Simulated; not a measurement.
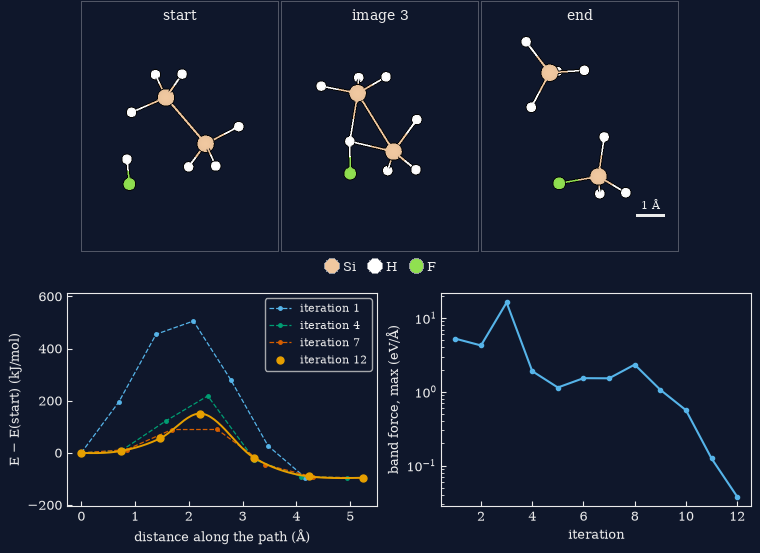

A search for the minimum-energy path of Si2H7F by the nudged elastic band. Images are numbered from 0 (start) to 6 (end). The plot follows the band through its iterations. The picture is a ball-and-stick view, seen at a tilt.

The calculation used an electronic-structure code, RKS PBE0-D4/def2-SVP.

Input file:
```yaml
crystal:
  periodic: [false, false, false]
  atoms:
    - {symbol: Si, position_ang: [-1.160892, 0.241677, -0.685177]}
    - {symbol: Si, position_ang: [0.682283, -1.060786, -0.061536]}
    - {symbol: H, position_ang: [-1.969832, -0.548666, -1.651923]}
    - {symbol: H, position_ang: [-1.991120, 0.556286, 0.504180]}
    - {symbol: H, position_ang: [-0.704992, 1.493888, -1.338592]}
    - {symbol: H, position_ang: [1.095900, 1.270198, 1.401397]}
    - {symbol: F, position_ang: [0.691634, 2.092254, 1.541729]}
    - {symbol: H, position_ang: [1.564669, -0.336009, 0.910097]}
    - {symbol: H, position_ang: [0.258482, -2.315319, 0.612533]}
    - {symbol: H, position_ang: [1.533869, -1.393623, -1.232806]}
basis:
  gaussian: {orbitals: def2-SVP}
hamiltonian: {xc: pbe0, dispersion: d4}
neb:
  images: 5
  climbing: true
  max_iterations: 40
  initial_path: idpp
  final_atoms:
    - {symbol: Si, position_ang: [-1.595261, 1.395892, -0.409500]}
    - {symbol: Si, position_ang: [1.570023, -1.410266, 0.385387]}
    - {symbol: H, position_ang: [-1.086988, 0.043794, -0.742034]}
    - {symbol: H, position_ang: [-2.922663, 1.304982, 0.242308]}
    - {symbol: H, position_ang: [-1.664828, 2.237487, -1.626878]}
    - {symbol: H, position_ang: [1.510785, -0.078323, 1.036702]}
    - {symbol: F, position_ang: [-0.575679, 2.078491, 0.617033]}
    - {symbol: H, position_ang: [2.772510, -2.145128, 0.854030]}
    - {symbol: H, position_ang: [0.352167, -2.187038, 0.731320]}
    - {symbol: H, position_ang: [1.639934, -1.239991, -1.088467]}
```

Command:
```bash
dft run in.yaml --threads 4 --pin off --events-out ev --progress --plain --max-ram 9574MiB
```

Question: Judge this run.

Answer: The run is converged, with reservations. The band converged in 12 iterations. The largest component of the band force went from 5.3 to 0.038 eV/Å. The climbing image converged on the top of the path. The largest force component is 0.13 eV/Å at the start and 0.62 eV/Å at the end; unless such forces sit on atoms held in place, that end is no minimum, and the barrier measured from it can be far off. The first iteration put the highest image at 505.7 kJ/mol. The energy climbs by 150.8 kJ/mol to image 3 and then falls by 246.2 kJ/mol, so the end point sits at −95.4 kJ/mol.

The run took 70 s on 4 threads of Arm Neoverse V1, with other jobs on the host.
